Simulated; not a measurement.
BNH2 (SMILES B[N]): the energy, rung by rung

The species is BNH2 (4 atoms), meant as a triplet with charge 0. As SMILES, `B[N]`. The shape is that of a GFN2-xTB optimisation.

```xyz
4

B    -0.0357    0.0066   -0.0239
N     1.0418   -0.1917    0.6977
H    -1.0569   -0.4740    0.3346
H     0.0509    0.6591   -1.0083
```

Quantity: the energy change with the B1–H4 bond stretched from 1.184 to 1.776 Å, in eV. The values are calculated.

```csv
level,kind,program,value (eV),CPU time (all runs)
UHF/STO-3G,Hartree–Fock,unnamed code,2.81,0.17 s
USVWN5/STO-3G,LDA,unnamed code,2.06,2.4 s
UBLYP/STO-3G,GGA,unnamed code,1.94,5.1 s
U-r2SCAN0/STO-3G,hybrid meta-GGA,unnamed code,2.44,17 s
UBHLYP/STO-3G,global hybrid,unnamed code,2.57,2.3 s
UHSE06/STO-3G,range-separated hybrid,unnamed code,2.36,7.1 s
UB2PLYP/STO-3G,double hybrid,unnamed code,2.41,2.8 s
RPA@PBE/STO-3G,RPA,unnamed code,2.08,6.9 s
UCCSD/STO-3G,coupled cluster or CI,unnamed code,2.15,0.44 s
UCCSDT(Q)/STO-3G,coupled cluster or CI,unnamed code,2.12,2.9 s
```

The first shape isn't each level's own minimum. The values span 1.94 to 2.81 eV. Spin contamination of the reference (⟨S²⟩ at least 0.1 too high) touches UHF/STO-3G, UCCSD/STO-3G, UCCSDT(Q)/STO-3G. All rows use very small basis sets, so none should be taken for the real molecule's value. In so small a basis fixed costs decide the times, and correlated methods can beat functionals. Times are those of the runs behind each value, whatever else they computed, on shared processors: orders of magnitude only.

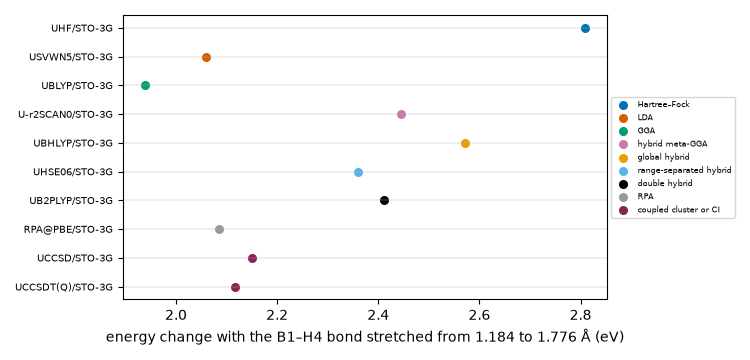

The values of the table, level by level.

Hardware for the timed runs behind this: one thread of Arm Neoverse V1. The hosts were shared, and the program was a development build.
